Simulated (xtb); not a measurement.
**CH7FGaSi− (SMILES [F][GaH2-][CH2][SiH3]): GFN2-xTB**

What is the vertical singlet–triplet gap of CH7FGaSi− at GFN2-xTB? 

The results are computed with xtb 6.7.1.

4 further runs of the same task are left out: 4 set aside as unsound or not needed.

**1. The structure to begin with**

CH7FGaSi−: 11 atoms, total charge -1, spin state singlet. SMILES: `[F][GaH2-][CH2][SiH3]`. Geometry: a GFN2-xTB relaxation, a rough one for these elements and not checked as a minimum. This is one conformer, not always the lowest.

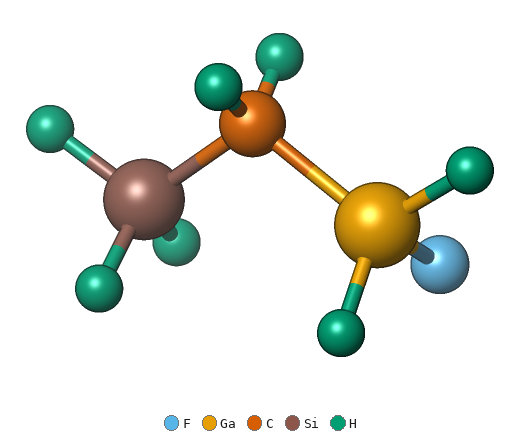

The structure, seen from a chosen angle (fluorine blue, gallium amber, carbon orange, silicon brown, hydrogen teal).

**2. Energy and gradient at GFN2-xTB**

Contents of .CHRG:

```
-1
```

Contents of .UHF:

```
0
```

Contents of mol.xyz:

```xyz
11
CH7FGaSi
F     -2.30428     1.15510    -0.01637
Ga    -0.61314     1.46671     0.48949
C      0.31686    -0.34115     0.75679
Si     0.50520    -1.21230    -0.89286
H      0.01114     2.33858    -0.66304
H     -0.73786     2.32167     1.81223
H     -0.25752    -0.98385     1.43784
H      1.30785    -0.22313     1.21330
H      1.31091    -0.45033    -1.86268
H     -0.76762    -1.56592    -1.53443
H      1.22847    -2.50538    -0.74028
```

The run is started by

```console
$ xtb mol.xyz --grad > xtb.out 2> xtb.err
```

What it wrote:

```text
* xtb version 6.7.1
[...]
          :  # basis functions                  35          :
[...]
          :  # electrons                        26          :
[...]
          :  Hamiltonian                  GFN2-xTB          :
[...]
          :  net charge                         -1          :
          :  unpaired electrons                  0          :
[...]
   *** convergence criteria satisfied after 13 iterations ***
[...]
         ::                     SUMMARY                     ::
         :::::::::::::::::::::::::::::::::::::::::::::::::::::
         :: total energy             -13.666021001915 Eh    ::
         :: gradient norm              0.000439891490 Eh/a0 ::
         :: HOMO-LUMO gap              4.921763469705 eV    ::
         ::.................................................::
         :: SCC energy               -13.749987920411 Eh    ::
         :: -> isotropic ES            0.137786621398 Eh    ::
         :: -> anisotropic ES          0.005099078876 Eh    ::
         :: -> anisotropic XC          0.003727308251 Eh    ::
         :: -> dispersion             -0.007841911210 Eh    ::
         :: repulsion energy           0.083966918496 Eh    ::
         :: add. restraining           0.000000000000 Eh    ::
         :: total charge              -1.000000000000 e     ::
         :::::::::::::::::::::::::::::::::::::::::::::::::::::
[...]
        13        2.0000           -0.2132323              -5.8023 (HOMO)
        14                         -0.0323608              -0.8806 (LUMO)
[...]
     #   Z          covCN         q      C6AA      α(0)
     1   9          0.691    -0.325    12.620     4.194
     2  31          3.441    -0.206   224.274    33.584
     3   6          3.575    -0.164    24.573     7.205
     4  14          3.726     0.448    98.352    18.986
     5   1          0.899    -0.158     8.134     4.463
     6   1          0.897    -0.148     7.614     4.318
     7   1          0.924    -0.012     3.267     2.827
     8   1          0.924    -0.021     3.456     2.907
     9   1          0.916    -0.126     6.551     4.003
    10   1          0.917    -0.116     6.158     3.881
    11   1          0.910    -0.172     8.917     4.671
[...]
     #   Z sym  total        # sym  WBO       # sym  WBO       # sym  WBO
 ---------------------------------------------------------------------------
     1   9      1.185 --     2      1.115
     2  31      3.787 --     1      1.115     3      0.849     5      0.825
                             6      0.817
     3   6      3.916 --     4      0.950     8      0.948     7      0.942
                             2      0.849
     4  14      3.689 --     3      0.950    10      0.888     9      0.884
                            11      0.874
     5   1      0.975 --     2      0.825
     6   1      0.977 --     2      0.817
     7   1      1.000 --     3      0.942
     8   1      1.000 --     3      0.948
     9   1      0.984 --     4      0.884
    10   1      0.987 --     4      0.888
[...]
molecular dipole:
                 x           y           z       tot (Debye)
 q only:        1.596      -2.254      -0.542
   full:        1.630      -2.176      -0.265       6.944
molecular quadrupole (traceless):
[...]
          | TOTAL ENERGY              -13.666021001915 Eh   |
          | GRADIENT NORM               0.000439891490 Eh/α |
          | HOMO-LUMO GAP               4.921763469705 eV   |
           -------------------------------------------------
[...]
```

Standard error:

```text
normal termination of xtb
```

It took 0.021 s on 1 thread of Arm Neoverse V2, shared host.

**3. The triplet**

Contents of geom.xyz:

```xyz
11
CH7FGaSi
F     -2.30428     1.15510    -0.01637
Ga    -0.61314     1.46671     0.48949
C      0.31686    -0.34115     0.75679
Si     0.50520    -1.21230    -0.89286
H      0.01114     2.33858    -0.66304
H     -0.73786     2.32167     1.81223
H     -0.25752    -0.98385     1.43784
H      1.30785    -0.22313     1.21330
H      1.31091    -0.45033    -1.86268
H     -0.76762    -1.56592    -1.53443
H      1.22847    -2.50538    -0.74028
```

The run is started by

```console
$ xtb geom.xyz -c -1 --uhf 2 --gfn 2 --grad --parallel 1 > run.log
```

What it wrote, cut to the lines that bear on the results:

```text
* xtb version 6.7.1
[...]
          :  # basis functions                  35          :
[...]
          :  # electrons                        26          :
[...]
          :  Hamiltonian                  GFN2-xTB          :
[...]
          :  net charge                         -1          :
          :  unpaired electrons                  2          :
[...]
   *** convergence criteria satisfied after 31 iterations ***
[...]
         ::                     SUMMARY                     ::
         :::::::::::::::::::::::::::::::::::::::::::::::::::::
         :: total energy             -13.452475879071 Eh    ::
         :: gradient norm              0.096083274479 Eh/a0 ::
         :: HOMO-LUMO gap              0.485819396775 eV    ::
         ::.................................................::
         :: SCC energy               -13.536442797567 Eh    ::
         :: -> isotropic ES            0.120206704822 Eh    ::
         :: -> anisotropic ES          0.001377806705 Eh    ::
         :: -> anisotropic XC         -0.013479867840 Eh    ::
         :: -> dispersion             -0.007619851901 Eh    ::
         :: repulsion energy           0.083966918496 Eh    ::
         :: add. restraining           0.000000000000 Eh    ::
         :: total charge              -1.000000000000 e     ::
         :::::::::::::::::::::::::::::::::::::::::::::::::::::
[...]
        14        0.9999            0.0042544               0.1158 (HOMO)
        15        0.0001            0.0221079               0.6016 (LUMO)
[...]
molecular dipole:
                 x           y           z       tot (Debye)
 q only:        1.348      -1.472       0.227
   full:        1.632      -0.456       0.958       4.947
molecular quadrupole (traceless):
[...]
          | TOTAL ENERGY              -13.452475879071 Eh   |
          | GRADIENT NORM               0.096083274479 Eh/α |
          | HOMO-LUMO GAP               0.485819396775 eV   |
           -------------------------------------------------
[...]
```

Standard error:

```text
normal termination of xtb
```

Wall time 0.025 s (1 thread of Arm Neoverse V2, shared host).

**4. Summary of results**

At GFN2-xTB:

| quantity | value |
| --- | --- |
| singlet: total energy | -13.66602 Eh |
| singlet: HOMO energy | -5.80 eV |
| singlet: LUMO energy | -0.88 eV |
| singlet: HOMO–LUMO gap | 4.92 eV |
| singlet: dispersion energy | -20.59 kJ/mol |
| singlet: largest force on an atom | 0.017 eV/Å |
| singlet: mean polarisability (D4 model) | 91.0 bohr³ |
| triplet: total energy | -13.45248 Eh |
| triplet: HOMO energy (partly filled) | 0.12 eV |
| triplet: LUMO energy | 0.60 eV |
| triplet: dispersion energy | -20.01 kJ/mol |
| triplet: largest force on an atom | 4.202 eV/Å |
| triplet: mean polarisability (D4 model) | 90.3 bohr³ |
| vertical energy of the triplet above the singlet | 5.811 eV |

What this shows: The method runs without spin polarisation, so open shells lack the exchange term that lowers high spin: such gaps come out too high and can have the wrong sign. At this shape the triplet lies 5.81 eV (134 kcal/mol) above the singlet. For an anion a state so high probably lies above electron detachment. Mulliken charges (singlet) run from -0.32 on F1 to +0.45 on Si4. The HOMO (triplet) lies at positive energy, 0.12 eV: the electron is unbound at this level or held by a compact basis; values depend on the basis.
